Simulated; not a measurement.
Single-point calculation, with input and output: CdH$_{2}$ (charge −1)

The run: single-point calculation of CdH$_{2}$, charge −1, multiplicity 2. Method and program: CCSDTQ/STO-3G, UHF.

The geometry is that of the parent species in another charge or spin state. The geometry comes from this level: GFN2-xTB.

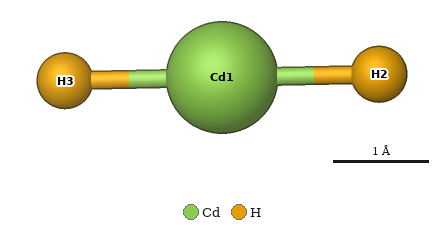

The structure as given in the input (ball-and-stick view, seen at a tilt; atoms are numbered from 1 in the order of the input). Sticks mark near contacts. Bond lengths as drawn: Cd–H 1.66 Å.

**Input**
```yaml
crystal:
  periodic: [false, false, false]
  atoms:
    - {symbol: Cd, position_ang: [0.000260, 0.000150, 0.000510]}
    - {symbol: H, position_ang: [-0.017450, -0.021530, 1.657160]}
    - {symbol: H, position_ang: [0.017190, 0.021380, -1.657670]}
basis:
  gaussian: {orbitals: STO-3G}
total_charge: -1
magnetization: {spin_polarized: true, initial_magnetization: 1}
correlation: {method: ccsdtq, frozen_orbitals: {Cd: 14, H: 0}}
accuracy: high
scf: {omitted_lower_state_checks: [cluster_reference, increment]}
```

Hardware: 1 thread of Arm Neoverse V1, 24 GiB of memory available, shared host.

Launched with:
```bash
dft run input.yaml --threads 1 --pin off --max-ram 2610MiB --events-out events.jsonl --progress --plain --runs-dir runs
```

**Output**
```
Functional definition: HF
  name "HF"
  exchange = exact_x
  correlation = 0
these checks for a lower state are left out or cut short: cluster_reference, increment
511 factors; integrals over basis functions are off by at most 5.6e-9 eV
mean field evaluation 1: about -147275.0248 eV, gradient 5.9e0 eV
mean field evaluation 2: about -147275.3100 eV, gradient 6.3e0 eV
mean field evaluation 4: about -147275.7584 eV, gradient 3.2e-1 eV
mean field evaluation 8: about -147275.7587 eV, gradient 1.6e-2 eV
mean field evaluation 16: about -147279.2727 eV, gradient 6.3e-4 eV
mean field evaluation 32: about -147279.4966 eV, gradient 2.6e-1 eV
mean field evaluation 64: about -147279.2727 eV, gradient 4.6e-2 eV
mean field -147279.27271904 eV, -5412.4134429482 hartree, gradient 6.7e-8 eV, S^2 0.773454; 6 other end points of the search recorded, 0 dependent functions left out
14 core orbitals not correlated: weight in the atoms' cores, before any rotation towards them, 1.000 or more for the frozen orbitals, at most 0.000 for the correlated occupied ones
reference -147279.27271904 eV, -5412.4134429482 hartree; 12, 11 occupied and 3, 4 virtual orbitals, 511 factors
second order -0.81201009 eV of doubles, -0.00000000 eV of singles
cycle   1  -1.05721091 eV  change   -2.5e-1 eV  update   5.4e-2
cycle   2  -1.26635865 eV  change   -2.1e-1 eV  update   2.9e-2
cycle   3  -1.27848879 eV  change   -1.2e-2 eV  update   8.7e-3
cycle   4  -1.28356520 eV  change   -5.1e-3 eV  update   3.2e-3
cycle   5  -1.28500794 eV  change   -1.4e-3 eV  update   1.4e-3
cycle   6  -1.28492693 eV  change    8.1e-5 eV  update   6.5e-4
cycle   7  -1.28498229 eV  change   -5.5e-5 eV  update   2.3e-4
cycle   8  -1.28508027 eV  change   -9.8e-5 eV  update   9.1e-5
cycle   9  -1.28503910 eV  change    4.1e-5 eV  update   3.4e-5
cycle  10  -1.28504615 eV  change   -7.1e-6 eV  update   1.5e-5
cycle  11  -1.28504421 eV  change    1.9e-6 eV  update   7.3e-6
cycle  12  -1.28504632 eV  change   -2.1e-6 eV  update   3.1e-6
cycle  13  -1.28504539 eV  change    9.3e-7 eV  update   1.4e-6
cycle  14  -1.28504502 eV  change    3.6e-7 eV  update   4.7e-7
cycle  15  -1.28504515 eV  change   -1.3e-7 eV  update   2.0e-7
cycle  16  -1.28504526 eV  change   -1.1e-7 eV  update   6.3e-8
cycle  17  -1.28504524 eV  change    2.0e-8 eV  update   3.4e-8
cycle  18  -1.28504523 eV  change    1.1e-8 eV  update   2.4e-8
cycle  19  -1.28504525 eV  change   -1.8e-8 eV  update   1.6e-8
cycle  20  -1.28504526 eV  change   -1.2e-8 eV  update   9.6e-9
cycle  21  -1.28504527 eV  change   -7.1e-9 eV  update   5.3e-9
cycle  22  -1.28504527 eV  change  -4.9e-10 eV  update   2.4e-9
Total energy: -147280.55776431 eV, -5412.4606674907 hartree
Checks for a lower state left out: cluster_reference, increment
```

**Key numbers**

```json
{"quantity": "outcome", "value": "converged"}
{"quantity": "total energy", "value": "−5412.460667 hartree"}
{"quantity": "SCF energy", "value": "−5412.413443 hartree"}
{"quantity": "MP2 energy", "value": "−5412.443284 hartree"}
{"quantity": "correlation energy", "value": "−0.047225 hartree"}
{"quantity": "basis functions", "value": "29"}
{"quantity": "T1 diagnostic", "value": "0.009"}
{"quantity": "⟨S²⟩", "value": "0.773"}
{"quantity": "SCF solution under orbital rotations", "value": "stable"}
{"quantity": "wall time", "value": "3.4 min"}
{"quantity": "peak memory", "value": "1.3 GiB"}
```
